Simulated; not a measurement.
**MP2/def2-SVP run of C2H4AlCl (SMILES C=[CH][AlH][Cl])**

Aim: the energy change on altering one bond length of C2H4AlCl at MP2/def2-SVP, from 2 runs. 

The results are computed with an electronic-structure code.

55 further runs of the same task are left out: 55 set aside as unsound or not needed. Runs told in other sessions of the task aren't counted.

**1. The system as given**

The species is C2H4AlCl (8 atoms), meant as a singlet with charge 0. As SMILES, `C=[CH][AlH][Cl]`. The shape is that of a PBE0-D4/def2-TZVP optimisation. This is one conformer, not always the lowest.

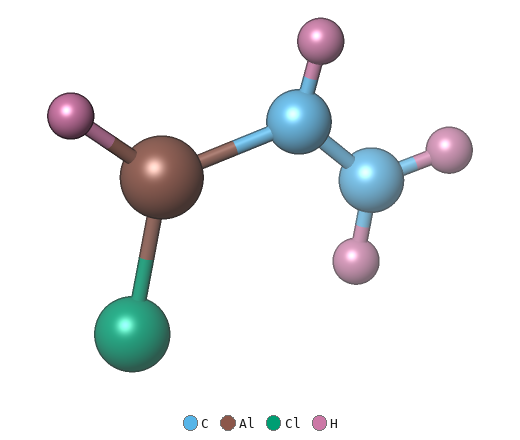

The structure, seen from a chosen angle (carbon blue, aluminium brown, chlorine teal, hydrogen pink).

**2. The energy at MP2/def2-SVP**

input.yaml reads:

```yaml
basis:
  gaussian:
    orbitals: def2-SVP
crystal:
  periodic: [false, false, false]
  atoms:
    - {symbol: C, position_ang: [-0.360500, 1.303800, -0.310600]}
    - {symbol: C, position_ang: [0.455600, 0.478900, 0.350300]}
    - {symbol: Al, position_ang: [0.279600, -1.437300, 0.212700]}
    - {symbol: Cl, position_ang: [-1.264200, -2.156100, -1.022900]}
    - {symbol: H, position_ang: [-1.156200, 0.930300, -0.951000]}
    - {symbol: H, position_ang: [-0.276800, 2.387000, -0.246600]}
    - {symbol: H, position_ang: [1.226800, 0.936000, 0.970800]}
    - {symbol: H, position_ang: [1.187800, -2.499800, 0.941600]}
correlation:
  method: mp2
  frozen_orbitals: {Al: 5, C: 1, Cl: 5, H: 0}
accuracy: high
```

Command:

```sh
$ dft run input.yaml --threads 1 --pin off --max-ram 3480MiB --events-out events.jsonl --progress --plain --runs-dir runs
```

Log:

```text
Warning: RAYON_NUM_THREADS=1 ignored (pool sized by the plan → 1); use --threads N
Functional definition: HF
  name "HF"
  exchange = exact_x
  correlation = 0
1846 factors; integrals over basis functions are off by at most 6.7e-9 eV
mean field evaluation 1: about -21202.7043 eV, gradient 2.4e1 eV
mean field evaluation 2: about -21202.7119 eV, gradient 2.4e1 eV
mean field evaluation 4: about -21204.6121 eV, gradient 2.2e0 eV
mean field evaluation 8: about -21204.6316 eV, gradient 1.2e-1 eV
mean field -21204.63163062 eV, -779.2558394098 hartree, gradient 2.8e-8 eV, S^2 0.000000; 0 other end points of the search recorded, 0 dependent functions left out
12 core orbitals not correlated: weight in the atoms' cores, before any rotation towards them, 1.000 or more for the frozen orbitals, at most 0.000 for the correlated occupied ones
reference -21204.63163062 eV, -779.2558394098 hartree; 11, 11 occupied and 61, 61 virtual orbitals, 1846 factors
second order -12.38841787 eV of doubles, -0.00000000 eV of singles
Total energy: -21217.02004849 eV, -779.7111053692 hartree
```

Wall time 5.1 s (1 thread of Arm Neoverse N1, shared host); peak memory 0.21 GiB.

**3. The distorted shape**

run.yaml reads:

```yaml
crystal:
  periodic: [false, false, false]
  atoms:
    - {symbol: C, position_ang: [-1.285929, 0.755287, -1.055191]}
    - {symbol: C, position_ang: [-0.469829, -0.069613, -0.394291]}
    - {symbol: Al, position_ang: [-0.645829, -1.985813, -0.531891]}
    - {symbol: Cl, position_ang: [-2.189629, -2.704613, -1.767491]}
    - {symbol: H, position_ang: [-2.081629, 0.381787, -1.695591]}
    - {symbol: H, position_ang: [-1.202229, 1.838487, -0.991191]}
    - {symbol: H, position_ang: [1.226800, 0.936000, 0.970800]}
    - {symbol: H, position_ang: [0.262371, -3.048313, 0.197009]}
basis:
  gaussian: {orbitals: def2-SVP}
correlation: {method: mp2, frozen_orbitals: {Al: 5, C: 1, Cl: 5, H: 0}}
accuracy: high
```

Command:

```sh
$ dft run run.yaml --threads 1 --pin off --max-ram 3480MiB --events-out events.jsonl --progress --plain --runs-dir runs
```

Log, cut to the lines that bear on the results:

```text
Warning: RAYON_NUM_THREADS=1 ignored (pool sized by the plan → 1); use --threads N
[... 2 set-up lines as earlier in the session ...]
[...]
1827 factors; integrals over basis functions are off by at most 7.4e-9 eV
[...]
mean field -21199.08250813 eV, -779.0519129196 hartree, gradient 4.7e-8 eV, S^2 0.000000; 0 other end points of the search recorded, 0 dependent functions left out; unrestricted orbitals would lower it
[...]
unrestricted determinant -21201.04652151 eV, -779.1240890800 hartree, S^2 1.1175
12 core orbitals not correlated: weight in the atoms' cores, before any rotation towards them, 1.000 or more for the frozen orbitals, at most 0.000 for the correlated occupied ones
reference -21199.08250813 eV, -779.0519129196 hartree; 11, 11 occupied and 61, 61 virtual orbitals, 1827 factors
second order -13.05712915 eV of doubles, -0.00000000 eV of singles
Total energy: -21212.13963728 eV, -779.5317535652 hartree
```

It took 6.6 s on 1 thread of Arm Neoverse N1, shared host; peak memory 0.25 GiB.

**4. Summary of results**

Level: MP2/def2-SVP, 12 core orbitals frozen.

```
                                                         quantity          value
                                        first shape: total energy  -779.71111 Eh
        first shape: correlation energy (12 core orbitals frozen)     -455.3 mEh
                                    distorted shape: total energy  -779.53175 Eh
    distorted shape: correlation energy (12 core orbitals frozen)     -479.8 mEh
energy change with the C2–H7 bond stretched from 1.090 to 2.399 Å       4.880 eV
```

**Reading.** With the C2–H7 bond stretched from 1.090 to 2.399 Å the energy rises by 4.88 eV (471 kJ/mol). The first shape isn't relaxed at this level, so the change isn't measured from a minimum. A restricted reference can't describe the breaking bond well at this length. The restricted solution (distorted shape) is unstable to spin breaking: an unrestricted one lies lower.
